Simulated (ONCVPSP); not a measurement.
# Te: pseudopotential generation

- system: tellurium (Te, Z = 52), core [Kr] 4d10, reference valence 5s2 5p3.5 (an ion of charge +0.5), valence charge 6.
- method: ONCV potential, PBE, fully relativistic, made with ONCVPSP 4.0.1

Input file:
```
# ATOM AND REFERENCE CONFIGURATION
# atsym  z   nc   nv     iexc    psfile
  Te 52.00    9    2        4      upf
#
#   n    l    f
    1    0    2.00
    2    0    2.00
    2    1    6.00
    3    0    2.00
    3    1    6.00
    3    2   10.00
    4    0    2.00
    4    1    6.00
    4    2   10.00
    5    0    2.00
    5    1    3.50
#
# PSEUDOPOTENTIAL AND OPTIMIZATION
# lmax
    2
#
#   l,   rc,      ep,       ncon, nbas, qcut
    0    1.40    0.00    4    8    5.20
    1    1.90    0.00    4    7    3.70
    2    2.00    0.42    4    8    5.10
#
# LOCAL POTENTIAL
# lloc, lpopt,  rc(5),   dvloc0
    4    5    1.20    0.00
#
# VANDERBILT-KLEINMAN-BYLANDER PROJECTORs
# l, nproj, debl
    0    2    0.60
    1    2    0.60
    2    2    1.10
#
# MODEL CORE CHARGE
# icmod, fcfact, rcfact
    2    0.65    1.10
#
# LOG DERIVATIVE ANALYSIS
# epsh1, epsh2, depsh
   -2.00    5.00    0.02
#
# OUTPUT GRID
# rlmax, drl
    6.00    0.01
#
# TEST CONFIGURATIONS
# ncnf
    4
# nvcnf
#   n    l    f
    2
    5    0    2.00
    5    1    4.00
#
    2
    5    0    2.00
    5    1    3.00
#
    2
    5    0    2.00
    5    1    2.00
#
    2
    5    0    2.00
    5    1    1.00
#
```

Command:
```bash
oncvpspr.x < Te.dat > Te.out
```

Log (extracts):
```
ONCVPSP  (Optimized Norm-Conservinng Vanderbilt PSeudopotential)
relativistic version 4.0.1

#   n    l    f        energy (Ha)
    1    0    2.00    -1.1616917D+03
    2    0    2.00    -1.7822164D+02
    2    1    6.00    -1.5689647D+02    -1.6698384D+02
    3    0    2.00    -3.5596144D+01
    3    1    6.00    -2.9097037D+01    -3.0977137D+01
    3    2   10.00    -2.0559683D+01    -2.0952799D+01
    4    0    2.00    -6.1949984D+00
    4    1    6.00    -4.2510324D+00    -4.6079113D+00
    4    2   10.00    -1.6665145D+00    -1.7204505D+00
    5    0    2.00    -7.0268462D-01
    5    1    3.50    -3.4617870D-01    -3.7774133D-01

Reference configufation results
  iterations    25
  all-electron total energy (Ha)   -6.79665948D+03

Begin loop to  construct optimized pseudo wave functions
and semi-local pseudopoentials for all angular momenta

WARNING wellstate: negative energy specified for n= 6 l=  0
WARNING scattering state with energy  0.25000000
WARNING will be used for the first projector

   Wellstate for l =  0  n =  6 kap= -1
     eigenvalue =   0.2500
     asymptotic potential =   0.7500
     half-point radius =  4.5425

Calculating optimized projector #   1

 for l=   0

    Fraction of norm inside rc  0.149981
    Optimizing pswf for qcut=   5.19 a_B^-1,  ecut=  13.45 Ha

optimize: ERROR ps0norm > uunorm, code will stop
```

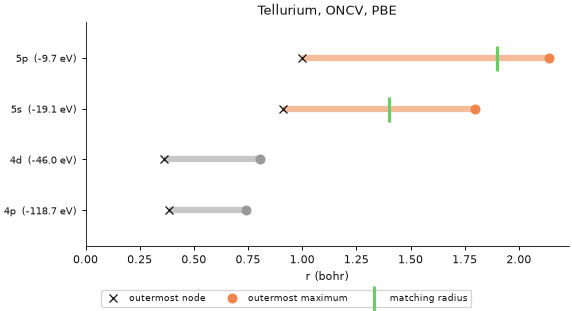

Figure 1. Outer shells of the all-electron reference atom: each bar runs from the outermost node (or the nucleus) to the outermost maximum of u(r); the tick is the radius chosen for the pseudo-wave. Shells without a tick have no pseudo-wave of their own. Levels, nodes and maxima are from ld1.x, scalar-relativistic.

- Radii against the shells: 5s: 1.40 bohr, between node and maximum; 5p: 1.90 bohr, between node and maximum.

Outcome:

| quantity | value |
| --- | --- |
| outcome | ended with an error |
| hardware | 1 CPU thread, shared host |

Diagnosis:

The generator stopped with the message “optimize: ERROR ps0norm > uunorm, code will stop”. In words: the continuity conditions at rc already need more norm inside rc than the all-electron wave has, so norm conservation cannot be met. It was at work on the s channel when it stopped.

The ONCVPSP run behind this lasted 0.23 s of wall time on one thread (processor not recorded).
